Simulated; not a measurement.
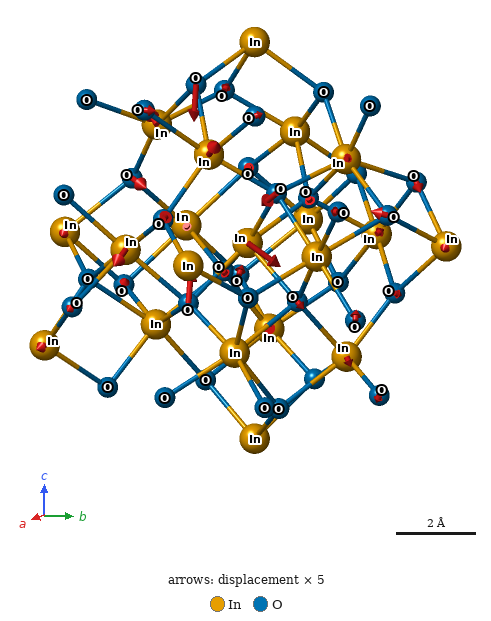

This is a relaxation of a defect cell of composition In32O47 (cell charge +1). The starting structure is drawn; red arrows show the displacements, 5 times their true length.

Style: ball-and-stick. Shown: the atoms within 5.8 Å of the atom that moves most (axes of the cell of the calculation (origin shifted)), slightly off an axis.

Level of theory: DFT, PBEsol, PAW, plane waves. Set-up: plane-wave cutoff 420 eV; k-point mesh 1 × 1 × 1; mesh shifted by (0.25, 0.25, 0.25); collinear spin; atoms relaxed in a fixed cell; force threshold 0.03 eV/Å; at most 80 steps.

### Describe the change and its energy.

After 3 geometry steps the energy has fallen by 1.432 eV per cell of the calculation. Largest force component: 1.5 eV/Å at the start, 0.015 eV/Å at the end. The largest move is that of an In atom, 0.22 Å along [−1 2 −2]. Largest moves by element: In 0.22 Å, O 0.20 Å. The cell doesn't change. Near-neighbour distances that change, for instance: In–O 2.093 → 2.217 Å, In–O 2.183 → 2.070 Å, In–O 2.302 → 2.201 Å, In–O 2.220 → 2.119 Å. Among the angles between lasting bonds that change: In–O–In 98.8° → 114.7°, In–O–In 102.1° → 116.5°, O–In–O 177.6° → 168.6°.

Limits of the set-up: the cell is charged, on a uniform background, and energies carry no finite-size correction.

The PBEsol relaxation behind this (79 atoms in its input) took 8.9 s of wall time on one NVIDIA GB300 GPU, with 8 threads of Arm Neoverse V2. Launch command: `dft run in.yaml --threads 8 --pin off --max-ram 118750MiB --runs-dir r --events-out ev --progress --plain --backend cuda --devices 0,`. The host was shared with other jobs. The program was a development build.
